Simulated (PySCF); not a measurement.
**C$_{5}$H$_{3}$NS (SMILES C#Cc1cnsc1): density, localisation and related maps**

The calculation's input:

```
{"job": {"kind": "nmr", "xc": "PBE0", "basis": "pcSseg-1"}, "charge": 0, "multiplicity": 1}
C      2.482754    -0.283258     0.525676
C      1.316124    -0.176796     0.263342
C     -0.051739    -0.034076    -0.035814
C     -0.862825     1.059848     0.369691
N     -2.108390     1.013638    -0.004895
S     -2.418091    -0.335318    -0.870546
C     -0.814553    -0.918465    -0.759969
H      3.502100    -0.376938     0.753703
H     -0.518273     1.898303     0.949528
H     -0.518224    -1.842283    -1.213243
```

Command:

```sh
OMP_NUM_THREADS=1 python probes_run.py task.json out
```

Geometry: GFN2-xTB.

Level of theory: PBE0/pcSseg-1, SCF density, gas phase, non-relativistic in PySCF.

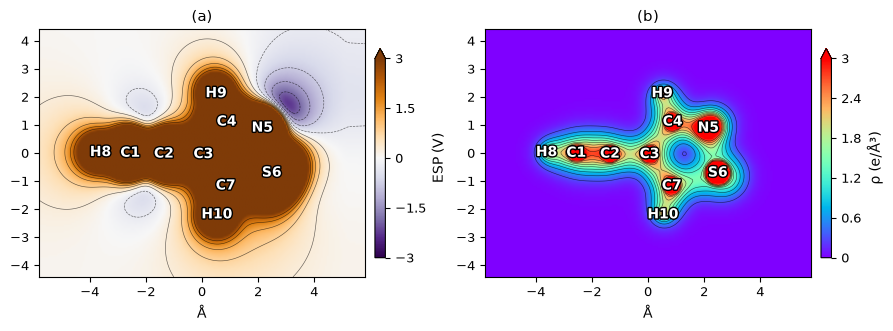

Figure 1. (a) molecular electrostatic potential; (b) electron density on the molecular plane.

Q: Interpret the plot.

A: Atoms in the plane: C, N, S and H. C–C (1.20 Å): ρ at the midpoint is about 2.7 e/Å³. C–N (1.30 Å): ρ is about 2.6 e/Å³ halfway. S–N (1.63 Å): the density is about 1.6 e/Å³ at the midpoint. C–S (1.71 Å): the density is about 1.5 e/Å³ at the midpoint. C–H (1.05 Å): ρ at the midpoint is about 2.1 e/Å³. In this plane, outside the dense part of the molecule, the potential is most negative (−2.3 V) near N5.

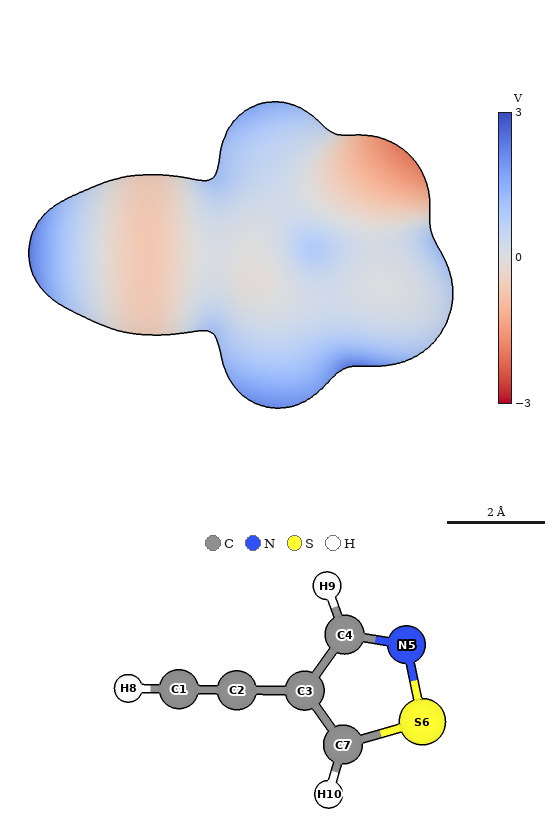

Figure 2. The electrostatic potential painted on the density surface at 0.004 e/bohr³, seen across its widest extent; the colour scale runs from red (negative) to blue (positive). The bare structure is drawn below in the same view.

Q: Describe the electrostatic potential map.

A: The most negative region (about −1.8 V) lies over N5, the most positive (about +2.3 V) over S6 and H8. N5 is a likely acceptor of a hydrogen bond.

The PBE0/pcSseg-1 NMR shielding run behind this (10 atoms in its input) took 50 s (wall time) on one thread of Intel Xeon at 2.5 GHz, with a peak memory of 0.8 GiB. The host was shared with other jobs.
